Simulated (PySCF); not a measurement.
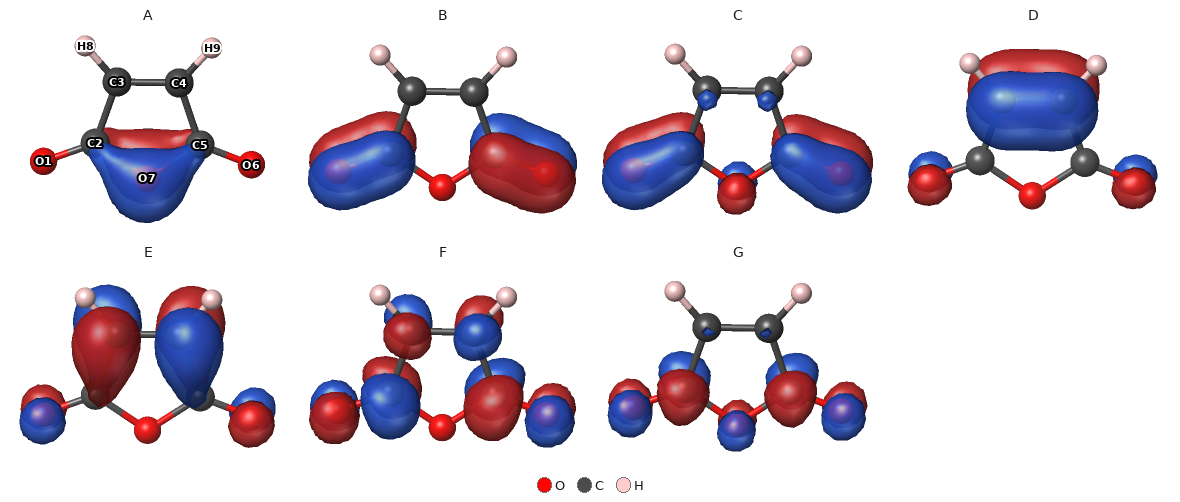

Figure 1: C₄H₂O₃, SMILES `O=C1C=CC(=O)O1`. Natural orbitals of the π active space, CASSCF(8,7), triplet state at the geometry of the singlet, in order of falling occupation.

Computed with PySCF, 6-311G** basis, geometry: GFN2-xTB. No frequency check shows the geometry to be a minimum.

What are the natural occupation numbers?

A 2.00, B 1.94, C 1.92, D 1.02, E 0.99, F 0.07, G 0.07.

Where does the lowest triplet lie relative to the singlet, at this geometry and within this active space?

4.01 eV above it by strongly contracted NEVPT2 (+3.95 eV by CASSCF); a small basis tends to put such gaps a few tenths of an eV too high. This is a vertical energy for π states alone; a state that uses lone pairs or σ orbitals may lie lower.

Time and hardware: the PySCF run behind this (9 atoms in its input) took 2.3 min of wall time on one thread of Arm Neoverse N1. The host was shared, so the time is rough.
